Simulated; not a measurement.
# Simulated STM of Ag(110)-(2x1)-S, hollow site, part 3 of 3

What would an STM show on Ag(110)-(2x1)-S, hollow site at several biases?

Plane-wave DFT, PBE-D3(BJ), built-in PAW (the session's first sound run).

So far, work function, upper face (eV): step 2 (relaxing the slab, PBE D3(BJ)) 5.31; step 3 (band densities for the images, PBE D3(BJ)) 5.32; step 4 (another functional: hamiltonian.xc = "lda") 5.64.

## Step 5: Another functional: hamiltonian.xc = "rpbe"

This step: plane-wave DFT, RPBE, built-in PAW; Tersoff-Hamann images, but for the change named below.

The geometry is kept and the functional is RPBE; other changes against the main runs: but for the change named below files and no dispersion term, which doesn't act on the electrons.

input.yaml reads:

```yaml
crystal:
  lattice:
    - [4.09, 0.0, 0.0]
    - [0.0, 5.7841334701, 0.0]
    - [0.0, 0.0, 23.2841334701]
  atoms:
    - { symbol: Ag, position: [0.0, 0.0, 0.3650554577] }
    - { symbol: Ag, position: [0.0, 0.5, 0.3650554577] }
    - { symbol: Ag, position: [0.5, 0.25, 0.4271592662] }
    - { symbol: Ag, position: [0.5, 0.75, 0.4271592662] }
    - { symbol: Ag, position: [0.0, -0.0043413199, 0.4899995744] }
    - { symbol: Ag, position: [0.0, 0.5043413199, 0.4899995744] }
    - { symbol: Ag, position: [0.5, 0.25, 0.5471019073] }
    - { symbol: Ag, position: [0.5, 0.75, 0.5547690555] }
    - { symbol: Ag, position: [0.0, -0.0031383144, 0.6161783811] }
    - { symbol: Ag, position: [0.0, 0.5031383144, 0.6161783811] }
    - { symbol: S, position: [0.5, 0.25, 0.6541886394] }
kpoints:
  mp_grid: { grid: [14, 10, 1] }
hamiltonian:
  xc: rpbe
scf:
  occupations: { method: fermi_dirac, width: 0.05 }
  convergence: { dr2_threshold: 1.0e-09 }
  n_extra_bands: 23
efield:
  axis: 3
  dipole_correction: true
  ramp_position: 0.97
  ramp_width: 0.06
output:
  band_densities: [{ e_range: [-0.4, 0] }, { e_range: [0, 0.4] }]
  write_potential: true
  write_density: true
  volumetric_format: npy
```

Run with:

```bash
$ dft run input.yaml --threads 4 --pin off --max-ram 6144MiB --backend cpu --events-out ev --progress --plain --runs-dir out
```

Numbers of over 12 decimals in the logs are rounded to 6 here.

Log:

```text
[...]
Crystal: 11 atoms, lattice volume = 550.835 Å³
Basis set: ecut = 420 eV, 10779 PW (Γ)
Bands: 121, of which v1, the nominal top of the filled ones, is band 98 counted from 1 (97 counted from 0)
Symmetry: 4 space group operations
[...]
k-points: 48 of 140
[...]
SCF iter   1: F=—  HF=-76889.370283 eV  |F-HF|=—  |Δ(HF+E_count)|=         —  Δρ=3.73e-3  dr2=1.89e-1  ethr=1.77e-3  p=-0.192 e·Å  D=-6.29e-2 V/Å  ΔV_dip=1.47 eV  dr2_dipole=5.14e-2  V_vac-E_F(+/−)=5.30/3.84 eV  ⟨swp⟩=6.8  Hψ=24165  notcnv=0  defer=408
[...]
SCF iter  10: F=-76889.359754 eV  HF=-76889.359754 eV  |F-HF|=2.62e-10  |Δ(HF+E_count)|=   5.57e-9  Δρ=2.74e-7  dr2=3.96e-10  ethr=1.00e-12  p=-0.159 e·Å  D=-5.23e-2 V/Å  ΔV_dip=1.22 eV  dr2_dipole=4.24e-12  V_vac-E_F(+/−)=5.19/3.97 eV  ⟨swp⟩=16.3  Hψ=25675  notcnv=0
SCF 1 converged in 10 iterations: F = -76889.359754 eV  dr2 = 3.96e-10
[...]
SCF converged after 10 iterations
Free energy (F): -76889.359754 eV
[...]
Internal energy: -76889.339583 eV  (E = F + TS)
E sigma→0 (E₀):  -76889.349669 eV
Entropy (-TS):   -0.020171 eV (-1.834 meV/atom)
Fermi energy:    2.654621 eV
Dipole field:    D = -0.052254 V/Å  (p = -0.159068 e·Å, saw-weighted, corrected)
Work function:   Φ+ = 5.1864 eV   Φ− = 3.9697 eV
[...]
--- Band table (eV; the first three rows and the last of 48) ---
  k-point 0: bands = [... 94 lower, 1.3528, 1.8630, 2.0101, 2.5963, 2.6417, 3.6786, 3.8265, 4.1300, ... 19 higher]
  k-point 1: bands = [... 94 lower, 1.2570, 1.6450, 2.0537, 2.0601, 3.1504, 3.6213, 3.9284, 4.6040, ... 19 higher]
  k-point 2: bands = [... 94 lower, 0.9178, 1.2606, 2.0493, 2.1818, 2.7744, 4.0917, 4.6144, 4.9163, ... 19 higher]
  k-point 47: bands = [... 94 lower, 1.0376, 1.4660, 1.7358, 1.8104, 2.2402, 3.2670, 3.8317, 4.0351, ... 19 higher]
--- Band densities, each state counted as filled ---
  window                                       electrons  max residual (eV)  cut levels
  e_range: [-0.4, 0]                            1.242857             4.8e-6           0
  e_range: [0, 0.4]                             1.128571             6.2e-5           0
```

The job ended after 2.3 min (4 threads of Arm Neoverse V1, shared host; peak memory 3.6 GiB; 9 min of CPU time).

Numbers from this step:

| Property | Result |
| --- | --- |
| energy at zero smearing | -76889.3497 eV |
| work function, upper face | 5.186 eV |
| work function, lower face | 3.970 eV |
| dipole along the normal | -0.1591 e·Å |
| decay constant at -0.4 V | 1.282 Å⁻¹ |
| decay constant at +0.4 V | 1.186 Å⁻¹ |
| step between the vacuum levels | 1.217 eV |

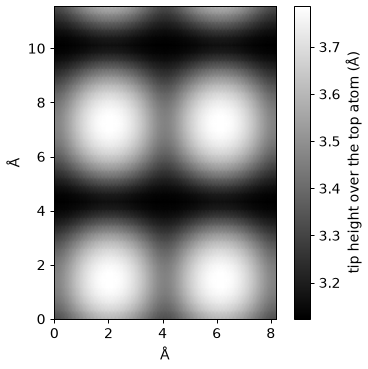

Tip height over the top atom over a1 and a2. Constant current at the density 3.070e-06 e/Å^3, sample bias -0.4 V. The cell is repeated, with its origin at the lower left corner.

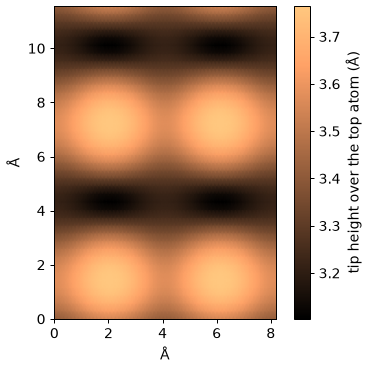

Tip height over the top atom over a1 and a2. Constant current at the density 6.601e-06 e/Å^3, sample bias +0.4 V. The cell is repeated, with its origin at the lower left corner.

The work function comes to 5.19 eV, -0.14 eV from the first level.

## Step 6: The same run with other settings

This step: plane-wave DFT, PBE-D3(BJ), built-in PAW; Tersoff-Hamann images.

A run with a changed input: it repeats the earlier run that gave the images with kpoints.mp_grid.grid from [14, 10, 1] to [4, 3, 1]; its output block differs too.

Edit input.yaml of step 5 so:

```diff
@@ -18,5 +18,6 @@
 kpoints:
-  mp_grid: { grid: [14, 10, 1] }
+  mp_grid: { grid: [4, 3, 1] }
 hamiltonian:
-  xc: rpbe
+  xc: pbe
+  dispersion: d3bj
 scf:
```

Log:

```text
[...]
Crystal: 11 atoms, lattice volume = 550.835 Å³
Basis set: ecut = 420 eV, 10779 PW (Γ)
Bands: 121, of which v1, the nominal top of the filled ones, is band 98 counted from 1 (97 counted from 0)
Symmetry: 4 space group operations
[...]
k-points: 6 of 12
[...]
SCF iter   1: F=—  HF=-76809.964017 eV  |F-HF|=—  |Δ(HF+E_count)|=         —  Δρ=1.80e-3  dr2=1.79e-1  ethr=1.77e-3  p=-0.192 e·Å  D=-6.29e-2 V/Å  ΔV_dip=1.47 eV  dr2_dipole=8.25e-2  V_vac-E_F(+/−)=5.45/3.98 eV  ⟨swp⟩=7.2  Hψ=3031  notcnv=0  defer=32
[...]
SCF iter  10: F=-76809.965479 eV  HF=-76809.965479 eV  |F-HF|=5.38e-10  |Δ(HF+E_count)|=   3.16e-9  Δρ=1.88e-7  dr2=2.51e-10  ethr=1.00e-12  p=-0.149 e·Å  D=-4.89e-2 V/Å  ΔV_dip=1.14 eV  dr2_dipole=2.89e-11  V_vac-E_F(+/−)=5.36/4.22 eV  ⟨swp⟩=17.0  Hψ=3176  notcnv=0
SCF 1 converged in 10 iterations: F = -76809.965479 eV  dr2 = 2.51e-10
[...]
SCF converged after 10 iterations
Free energy (F): -76809.965479 eV
[...]
Internal energy: -76809.943993 eV  (E = F + TS)
E sigma→0 (E₀):  -76809.954736 eV
Entropy (-TS):   -0.021486 eV (-1.953 meV/atom)
Fermi energy:    2.450799 eV
Dipole field:    D = -0.048926 V/Å  (p = -0.148935 e·Å, saw-weighted, corrected)
Work function:   Φ+ = 5.3614 eV   Φ− = 4.2222 eV
[...]
--- Band table (eV; the first three rows and the last of 6) ---
  k-point 0: bands = [... 94 lower, 1.2195, 1.6882, 1.8651, 2.4075, 2.4454, 3.4944, 3.6564, 3.9394, ... 19 higher]
  k-point 1: bands = [... 94 lower, 0.0160, 1.0014, 1.6377, 2.2191, 2.6758, 4.1670, 4.4425, 5.9415, ... 19 higher]
  k-point 2: bands = [... 94 lower, 1.1852, 1.2661, 2.0938, 2.7607, 2.8941, 2.9666, 4.0039, 4.5528, ... 19 higher]
  k-point 5: bands = [... 94 lower, 0.8026, 1.1822, 1.4982, 2.1052, 2.2728, 2.9833, 3.2768, 4.4000, ... 19 higher]
--- Band densities, each state counted as filled ---
  window                                       electrons  max residual (eV)  cut levels
  e_range: [-0.4, 0]                            2.500000             3.1e-6           0
  e_range: [0, 0.4]                             0.666667             1.6e-5           0
```

Wall time 15 s (4 threads); peak memory 1.6 GiB; 59 s of CPU time.

| quantity | this run | earlier run | difference |
| --- | --- | --- | --- |
| work function, upper face (eV) | 5.361 | 5.324 | 0.038 |
| work function, lower face (eV) | 4.222 | 4.168 | 0.054 |
| dipole along the normal (e·Å) | -0.1489 | -0.1511 | 0.0021 |
| decay constant at -0.4 V (Å⁻¹) | 1.294 | 1.302 | -0.0076 |
| corrugation at -0.4 V, setpoint from 3.5 Å (Å) | 0.6262 | 0.6763 | -0.050 |
| decay constant at +0.4 V (Å⁻¹) | 1.208 | 1.206 | 0.0017 |
| corrugation at +0.4 V, setpoint from 3.5 Å (Å) | 0.8935 | 0.6684 | 0.23 |

What moves beyond 0.01 in its unit (for the dipole 0.5 % and 5e-5 e·Å, for corrugations under 0.1 Å a tenth of their size): corrugation at +0.4 V, setpoint from 3.5 Å (+0.225 Å), work function, lower face (+0.054 eV), corrugation at -0.4 V, setpoint from 3.5 Å (-0.0501 Å), work function, upper face (+0.0377 eV) and dipole along the normal (+0.00214 e·Å).

The change shows in the results, which are not taken further.

## Step 7: Varying the input

This step: plane-wave DFT, PBE-D3(BJ), built-in PAW; Tersoff-Hamann images, but for the change named below.

Another changed input: it repeats the earlier run that gave the images with scf.lower_state_search to light, basis.ecutrho_ratio to 12 and magnetization to spin_polarized: true; its output block differs too.

input.yaml reads:

```yaml
crystal:
  lattice:
    - [4.09, 0.0, 0.0]
    - [0.0, 5.7841334701, 0.0]
    - [0.0, 0.0, 23.2841334701]
  atoms:
    - { symbol: Ag, position: [0.0, 0.0, 0.3650554577], spin: 0.2 }
    - { symbol: Ag, position: [0.0, 0.5, 0.3650554577], spin: 0.2 }
    - { symbol: Ag, position: [0.5, 0.25, 0.4271592662], spin: 0.2 }
    - { symbol: Ag, position: [0.5, 0.75, 0.4271592662], spin: 0.2 }
    - { symbol: Ag, position: [0.0, -0.0043413199, 0.4899995744], spin: 0.2 }
    - { symbol: Ag, position: [0.0, 0.5043413199, 0.4899995744], spin: 0.2 }
    - { symbol: Ag, position: [0.5, 0.25, 0.5471019073], spin: 0.2 }
    - { symbol: Ag, position: [0.5, 0.75, 0.5547690555], spin: 0.2 }
    - { symbol: Ag, position: [0.0, -0.0031383144, 0.6161783811], spin: 0.2 }
    - { symbol: Ag, position: [0.0, 0.5031383144, 0.6161783811], spin: 0.2 }
    - { symbol: S, position: [0.5, 0.25, 0.6541886394], spin: 0.2 }
kpoints:
  mp_grid: { grid: [14, 10, 1] }
hamiltonian:
  xc: pbe
  dispersion: d3bj
scf:
  occupations: { method: fermi_dirac, width: 0.05 }
  convergence: { dr2_threshold: 1.0e-09 }
  n_extra_bands: 23
  lower_state_search: light
efield:
  axis: 3
  dipole_correction: true
  ramp_position: 0.97
  ramp_width: 0.06
output:
  band_densities: [{ e_range: [-0.4, 0] }, { e_range: [0, 0.4] }]
  write_potential: true
  write_density: true
  volumetric_format: npy
basis:
  ecutrho_ratio: 12
magnetization:
  spin_polarized: true
```

Log:

```text
[...]
Crystal: 11 atoms, lattice volume = 550.835 Å³
Basis set: ecut = 420 eV, 10779 PW (Γ)
Bands: 121, of which v1, the nominal top of the filled ones, is band 98 counted from 1 (97 counted from 0)
Symmetry: 4 space group operations
k-points: 48 of 140
[...]
Starting moments: Σ|m| = 2.2 μB on 11 of 11 sites
[...]
SCF iter   1: F=—  HF=-76812.804168 eV  |F-HF|=—  |Δ(HF+E_count)|=         —  Δρ=2.49e-2 (↑2.49e-2 ↓1.36e-2)  dr2=1.24e1  dr2_m=2.85e-1  M=0.110 μB ∫|m|=0.190 μB  β_m=0.30  ethr=3.10e-3  p=0.000 e·Å  D=1.50e-9 V/Å  ΔV_dip=-0.00 eV  dr2_dipole=1.42e0  V_vac-E_F(+/−)=4.77/4.77 eV  ⟨swp⟩=7.6  Hψ=49751  notcnv=0  defer=425
[...]
spin=Collinear: LDOS preconditioning applied to the charge; magnetization (m = ρ↑ − ρ↓) channel mixes plain (no charge-response kernel on spin).
SCF iter   2: F=—  HF=-76810.466791 eV  |F-HF|=—  |Δ(HF+E_count)|=    2.34e0  Δρ=1.05e-2 (↑1.05e-2 ↓6.54e-3)  dr2=2.36e0  dr2_m=1.50e-1  M=0.075 μB ∫|m|=0.141 μB  β_m=0.30  ethr=3.10e-3  p=-0.069 e·Å  D=-2.27e-2 V/Å  ΔV_dip=0.53 eV  dr2_dipole=4.34e-1  V_vac-E_F(+/−)=5.11/4.58 eV  ⟨swp⟩=2.0  Hψ=19375  notcnv=0  defer=1481  κ⁻¹=1.0e0(r=1)
[...]
SCF iter   7: F=—  HF=-76810.098865 eV  |F-HF|=—  |Δ(HF+E_count)|=   1.64e-3  Δρ=1.09e-3 (↑1.08e-3 ↓1.09e-3)  dr2=1.24e-4  dr2_m=5.95e-3  M=0.014 μB ∫|m|=0.039 μB  β_m=0.31  ethr=1.94e-7  p=-0.152 e·Å  D=-4.98e-2 V/Å  ΔV_dip=1.16 eV  dr2_dipole=3.48e-5  V_vac-E_F(+/−)=5.33/4.17 eV  ⟨swp⟩=2.0  Hψ=15717  notcnv=0  defer=1493
[...]
spin-set hold released at iteration 7 (site moments contracting): the magnetisation degrees of freedom join the quasi-Newton model from the next iteration; the mixer history was flushed
SCF iter   8: F=—  HF=-76810.099605 eV  |F-HF|=—  |Δ(HF+E_count)|=   7.40e-4  Δρ=7.75e-4 (↑7.75e-4 ↓7.73e-4)  dr2=4.40e-5  dr2_m=3.02e-3  M=0.009 μB ∫|m|=0.030 μB  β_m=0.65  ethr=6.31e-8  p=-0.151 e·Å  D=-4.97e-2 V/Å  ΔV_dip=1.16 eV  dr2_dipole=1.02e-5  V_vac-E_F(+/−)=5.33/4.17 eV  ⟨swp⟩=2.0  Hψ=15530  notcnv=0  defer=1493
density mixer auto → msr1: a metal under ldos (density of states about μ 0.43 of a free-electron gas's, 118 screened modes)
SCF iter   9: F=—  HF=-76810.100397 eV  |F-HF|=—  |Δ(HF+E_count)|=   7.93e-4  Δρ=3.32e-5 (↑3.13e-5 ↓3.32e-5)  dr2=1.61e-5  dr2_m=2.36e-6  M=-0.000 μB ∫|m|=0.004 μB  β_m=0.59  ethr=2.25e-8  p=-0.151 e·Å  D=-4.97e-2 V/Å  ΔV_dip=1.16 eV  dr2_dipole=1.76e-6  V_vac-E_F(+/−)=5.32/4.17 eV  ⟨swp⟩=3.2  Hψ=23247  notcnv=0  defer=1493
[...]
SCF iter  15: F=-76810.100129 eV  HF=-76810.100129 eV  |F-HF|=2.91e-11  |Δ(HF+E_count)|=  1.31e-10  Δρ=7.41e-8 (↑6.04e-8 ↓7.41e-8)  dr2=6.05e-11  dr2_m=9.12e-12  M=0.000 μB ∫|m|=0.000 μB  ethr=1.00e-12  p=-0.151 e·Å  D=-4.96e-2 V/Å  ΔV_dip=1.16 eV  dr2_dipole=1.33e-13  V_vac-E_F(+/−)=5.32/4.17 eV  ⟨swp⟩=1.0  Hψ=27801  notcnv=0
SCF 1 converged in 15 iterations: F = -76810.100129 eV  dr2 = 6.05e-11
[...]
WARN: the starting moments were not kept: the SCF closed with an absolute magnetisation of 6.7e-6 μB, where they sum to 2.2 μB in size (11 sites). That is at most 0.1 of that sum. Measured as dr2_m measures the in/out step, that magnetisation stands 1.4e-12 eV from none, at or under the dr2_threshold of 1.0e-9 eV: it is no larger than a step whose dr2_m would equal this threshold. The system may hold no moment; this  [...]
WARN: The input density's exchange-correlation potential varies sharply where the density is thin. Do not read a vacuum level from v_tot or v_xc, or from such a field of the output density. On a cell that repeats whose density bears no net charge and no dipole along the vacuum's axis use v_es (v_loc + v_h of the components); under efield.dipole_correction with no amplitude use v_es + v_field, which holds any external [...]
SCF converged after 15 iterations
an eigenvalue changed by more than its tolerance at an iteration that met the thresholds in force, so the SCF went on 1 time: the last check found none over its tolerance
Magnetization: 0.0000 μB (98.0000 up, 98.0000 down)
Absolute magnetization: 0.0000 μB (∫|ρ↑−ρ↓|, with the PAW one-centre terms)
[...]
Per-site moments (μB) at R_I (Å): [(-2.0267035951365172e-8, 1.192978), (-2.026703585641625e-8, 1.192978), (-2.5996791249812612e-8, 1.152014), (2.7172580471112452e-8, 1.191400), (-3.295057831049666e-8, 1.172261), (-3.2950578261990566e-8, 1.172261), (-5.349476735213324e-8, 1.028536), (-2.1500009929502742e-8, 1.185920), (-6.799740643983065e-8, 1.099849), (-6.79974064114896e-8, 1.099849), (8.813899503995805e-7, 1.028536)]
Free energy (F): -76810.100129 eV
[...]
Internal energy: -76810.079543 eV  (E = F + TS)
E sigma→0 (E₀):  -76810.089836 eV
Entropy (-TS):   -0.020586 eV (-1.871 meV/atom)
Fermi energy:    2.489692 eV
Dipole field:    D = -0.049633 V/Å  (p = -0.151089 e·Å, saw-weighted, corrected)
Work function:   Φ+ = 5.3239 eV   Φ− = 4.1682 eV
[...]
--- Band table (eV; the first three rows and the last of 96) ---
  k-point 0 ↑: bands = [... 94 lower, 1.2124, 1.6847, 1.8648, 2.4365, 2.4775, 3.5026, 3.6600, 3.9531, ... 19 higher]
  k-point 1 ↑: bands = [... 94 lower, 1.1059, 1.4902, 1.8817, 1.9155, 2.9732, 3.4563, 3.7593, 4.4295, ... 19 higher]
  k-point 2 ↑: bands = [... 94 lower, 0.7618, 1.1089, 1.8844, 2.0388, 2.5983, 3.9217, 4.4404, 4.7450, ... 19 higher]
  k-point 47 ↓: bands = [... 94 lower, 0.8925, 1.3129, 1.5868, 1.6587, 2.0713, 3.1013, 3.6671, 3.8688, ... 19 higher]
--- Band densities, each state counted as filled ---
  window                                       electrons  max residual (eV)  cut levels
  e_range: [-0.4, 0]                 0.621429 + 0.621429             9.1e-7           0
  e_range: [0, 0.4]                  0.564286 + 0.564286             4.1e-6           0
```

Run time: 5.2 min. Hardware: 4 threads; peak memory 4.9 GiB; 21 min of CPU time.

This step gave:

| Property | Result |
| --- | --- |
| energy at zero smearing | -76810.0898 eV |
| work function, upper face | 5.324 eV |
| work function, lower face | 4.168 eV |
| dipole along the normal | -0.1511 e·Å |
| decay constant at -0.4 V | 1.301 Å⁻¹ |
| corrugation at -0.4 V, setpoint from 3.5 Å, polarised tip | 0.6772 Å |
| decay constant at +0.4 V | 1.205 Å⁻¹ |
| corrugation at +0.4 V, setpoint from 3.5 Å, polarised tip | 0.6702 Å |
| step between the vacuum levels | 1.156 eV |

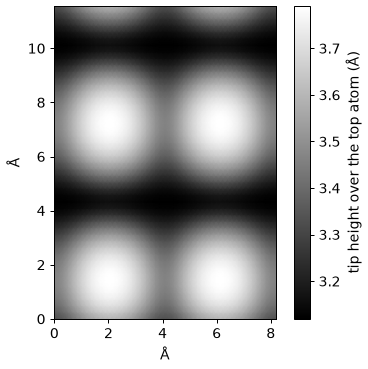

Tip height over the top atom over a1 and a2. Constant current at the density 2.732e-06 e/Å^3, sample bias -0.4 V. The cell is repeated, with its origin at the lower left corner.

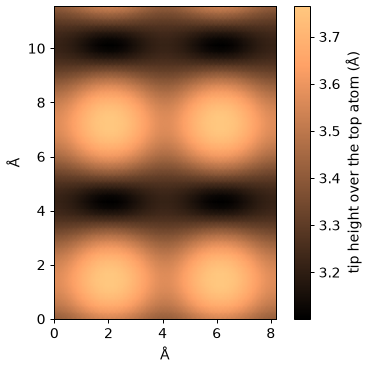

Tip height over the top atom over a1 and a2. Constant current at the density 5.772e-06 e/Å^3, sample bias +0.4 V. The cell is repeated, with its origin at the lower left corner.

| quantity | this run | earlier run | difference |
| --- | --- | --- | --- |
| work function, upper face (eV) | 5.324 | 5.324 | 1.4e-4 |
| work function, lower face (eV) | 4.168 | 4.168 | -5.4e-6 |
| dipole along the normal (e·Å) | -0.1511 | -0.1511 | -1.7e-5 |
| decay constant at -0.4 V (Å⁻¹) | 1.301 | 1.302 | -8.2e-4 |
| corrugation at -0.4 V, setpoint from 3.5 Å (Å) | 0.6772 | 0.6763 | 9.2e-4 |
| decay constant at +0.4 V (Å⁻¹) | 1.205 | 1.206 | -8.3e-4 |
| corrugation at +0.4 V, setpoint from 3.5 Å (Å) | 0.6702 | 0.6684 | 0.0018 |

Nothing in the table moves by 0.01 in its unit (for the dipole 0.5 % and 5e-5 e·Å). The run took 15 SCF cycles against 10.

## Step 8: Outcome

* work function: 5.32 eV
* filled states, sample bias -0.05 V, setpoint the mean density at 3.5 Å: corrugation 0.73 Å, highest over S
* filled states, sample bias -0.4 V, setpoint the mean density at 3.5 Å: corrugation 0.68 Å, highest over S
* filled states, sample bias -1.2 V, setpoint the mean density at 3.5 Å: corrugation 0.82 Å, highest over S
* empty states, sample bias +0.05 V, setpoint the mean density at 3.5 Å: corrugation 0.26 Å, highest over S
* empty states, sample bias +0.4 V, setpoint the mean density at 3.5 Å: corrugation 0.67 Å, highest over S
* empty states, sample bias +1.2 V, setpoint the mean density at 3.5 Å: corrugation 0.58 Å, highest over S

In words: The bright spots lie over S in the filled states and over S in the empty states, with corrugations from 0.26 to 0.82 Å. Between 3 and 5 Å the density falls as exp(−2κz) with κ from 1.19 to 1.34 Å⁻¹, so the current drops by a factor of 11 to 15 per ångström. Windows of 0.1 eV or less hold few states of the mesh, so their images are sensitive to sampling. The Tersoff-Hamann model takes an s-wave tip and leaves out forces between tip and sample. The in-plane cell was held at the value typed in, not relaxed. Spin-orbit coupling is left out, which matters for the bands of elements this heavy.

[Logs are printed without paths, hosts, clocks, repeated set-up lines and the standing remarks that a program may print on its own settings, such as how far it seeks lower states.]

[Hosts, paths, dates, database ids (printed as entryN), source tags and the programs' standing remarks are cut or masked in the printed files.]
